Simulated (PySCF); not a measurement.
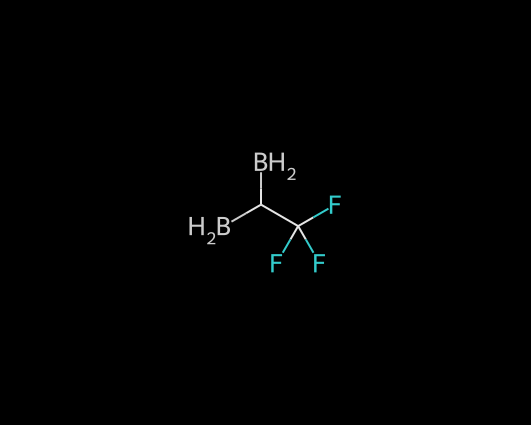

Source: calculation with PySCF.

Skeletal drawing of a molecule.

Question: Transcribe the drawing into SMILES.

Answer: BC(B)C(F)(F)F

Question: Give the formula, hydrogens included.

Answer: C2H5B2F3.

Question: An optimisation with GFN2-xTB gave a structure of which point group?

Answer: Cs.

The TDDFT B3LYP/def2-SVPD run behind this (12 atoms in its input) took 31 s (wall time) on one thread of Arm Neoverse V1, with a peak memory of 0.73 GiB. The host was shared with other jobs, which can slow a run.
